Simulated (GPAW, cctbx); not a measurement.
# Spherical atoms fitted to a bonded crystal: ScAs

ScAs in the cubic space group Fm3̄m, a = 5.482 Å. X-ray intensities were simulated from a density by PBE in GPAW (a 450 eV cutoff and 7 × 7 × 7 k-points), with known thermal motion and noise (60,000 counts for the strongest reflection, and 0.5 % on top), and then refined in cctbx with spherical atoms, as is usual. The goodness of fit tells how far the misfit exceeds the noise, for three ranges of the data; d is the spacing of the reflecting planes.

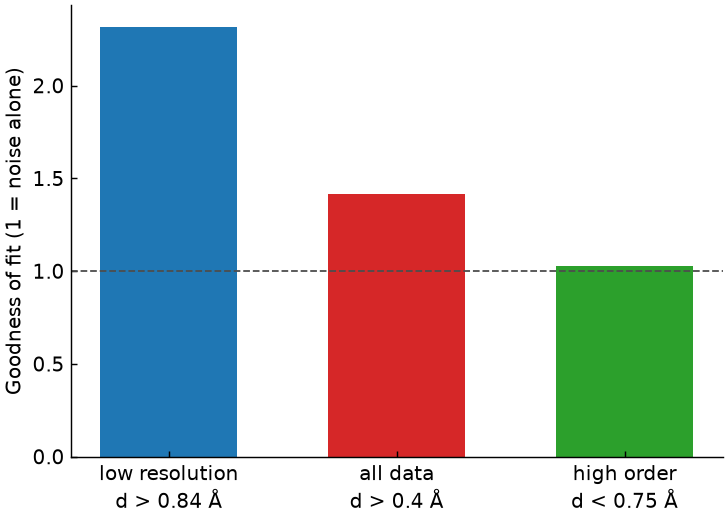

With the low-resolution data alone the goodness of fit is 2.3, with the high-order data 1.0. Electrons moved by bonding scatter mostly to low angles, and spherical atoms can't follow them there. In all three fits the displacement parameters stay within 5 % or three standard uncertainties of the true ones.

| data | unique reflections | goodness of fit | R1 (%) |
| --- | --- | --- | --- |
| low resolution | 16 | 2.32 | 0.26 |
| all data | 98 | 1.41 | 0.24 |
| high order | 76 | 1.03 | 0.22 |

Measured cost of the runs behind these results (ScAs), on shared hosts:

| program | run | level | atoms | k-mesh | cutoff | hardware | runs | wall time |
| --- | --- | --- | --- | --- | --- | --- | --- | --- |
| GPAW | SCF and density | PBE | 2 | 7×7×7 | 450 eV | 4 MPI ranks of Arm Neoverse V1 | 1 | 6.5 s |
| cctbx | simulated reflections | – | – | – | – | 1 thread of Arm Neoverse V1 | 1 | 0.37 s |
| cctbx | refinement | – | – | – | – | 1 thread of Arm Neoverse V1 | 3 | 0.4 to 0.47 s each |

Each time is that of one step. Some steps read the files of earlier runs, which need not all be listed here.
